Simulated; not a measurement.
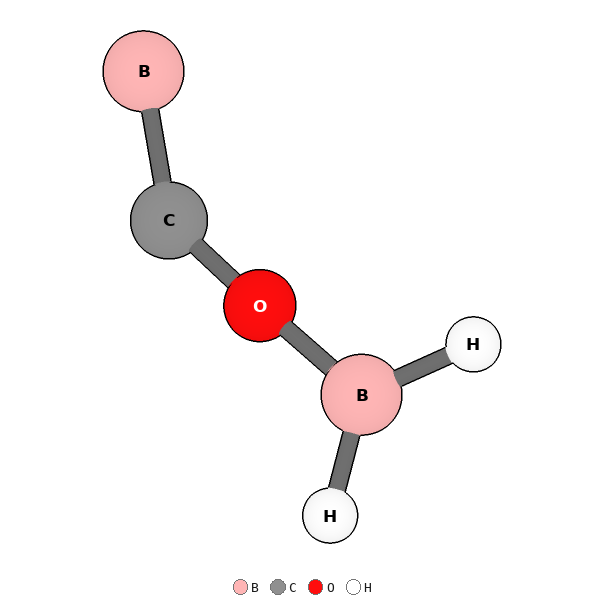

Starting geometry of the run.

The calculation was set up as follows.

```yaml
crystal:
  periodic: [false, false, false]
  atoms:
    - {symbol: B, position_ang: [0.651245, -2.737431, 1.242771]}
    - {symbol: C, position_ang: [-0.082447, -1.645562, 0.262576]}
    - {symbol: O, position_ang: [-0.127924, -0.299326, -0.067648]}
    - {symbol: B, position_ang: [-0.142905, 1.172595, -0.393303]}
    - {symbol: H, position_ang: [-0.992156, 1.563718, -1.343924]}
    - {symbol: H, position_ang: [0.694187, 1.946007, 0.299528]}
basis:
  gaussian: {orbitals: def2-SVP}
hamiltonian: {xc: pbe, dispersion: d4}
relax: {f_tol: 0.03, max_steps: 250}
```

Command:

```sh
dft run in.yaml --threads 2 --pin off --events-out ev --progress --plain --max-ram 4352MiB
```

Result (its end):

```
mean field -4453.96246870 eV, -163.6801017206 hartree, gradient 1.5e-5 eV, S^2 0.000000; 3 other end points of the search recorded, 0 dependent functions left out
the calculation of the forces begins
reference -4453.96250037 eV, -163.6801028842 hartree; 13, 13 occupied and 53, 53 virtual orbitals, 725 factors
Total energy: -4454.05374354 eV, -163.6834560090 hartree
Atom 0 at     0.609391    -2.411007     1.133132 Å, force     0.002731    -0.013613     0.002849 eV/Å
Atom 1 at    -0.104473    -1.506413     0.208999 Å, force     0.001597     0.019517     0.002682 eV/Å
Atom 2 at    -0.125846    -0.281010    -0.070031 Å, force    -0.005295    -0.010828    -0.003850 eV/Å
Atom 3 at    -0.126270     1.044628    -0.348828 Å, force     0.002246    -0.004762    -0.002146 eV/Å
Atom 4 at    -0.893903     1.417555    -1.210776 Å, force     0.000642     0.003530     0.000537 eV/Å
Atom 5 at     0.641102     1.736247     0.287504 Å, force    -0.001920     0.006156    -0.000071 eV/Å
Dipole moment:    -0.196487     0.264371    -0.255820 e Å
```

Timing: the run behind this (6 atoms in its input) needed 6.5 s on 2 threads of Intel Xeon Platinum 8259CL. The host was shared with other jobs. The program was a development build.
